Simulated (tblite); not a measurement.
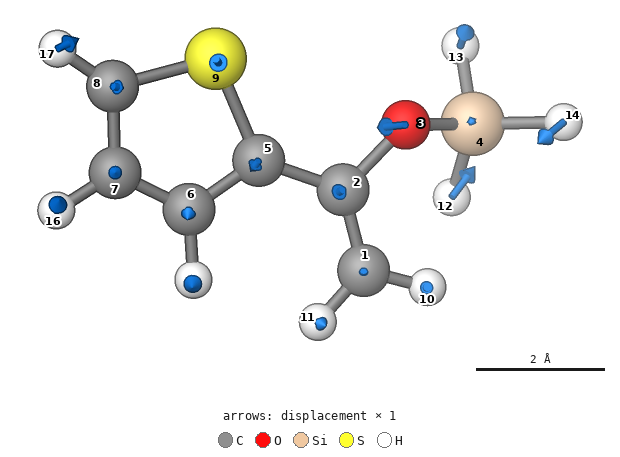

This is a relaxation of C6H8OSSi. The starting structure is drawn; blue arrows show the displacements, at their true length. The two geometries are superimposed by the best rigid fit.

The picture is a ball-and-stick view, seen at a tilt.

These are results of GFN2-xTB geometry optimisation, gas phase (tblite), not measurements. 

Question: What did the optimiser do to the structure, and how much energy did it gain?

Answer: The energy falls by 1.173 eV in 97 geometry steps. The largest move after the best rigid fit is that of the O atom, 0.79 Å. Largest moves by element: O 0.79 Å, H 0.77 Å, S 0.58 Å, C 0.34 Å, Si 0.13 Å. Near-neighbour distances that change, for instance: O–Si 1.724 → 1.626 Å, C–O 1.424 → 1.353 Å, C–C 1.340 → 1.407 Å, C–H 1.119 → 1.074 Å. Among the angles between lasting bonds that change: C–C–S 133.2° → 118.1°, C–O–Si 120.1° → 133.7°, S–C–H 132.1° → 119.5°. Groups turn about O–Si by about 65°, C–O by about 45°.

Timing: the GFN2-xTB geometry optimisation behind this (17 atoms in its input) needed 2.8 s on one thread of Intel Xeon at 2.5 GHz, with a peak memory of 0.18 GiB. The host was shared, so the time is rough.
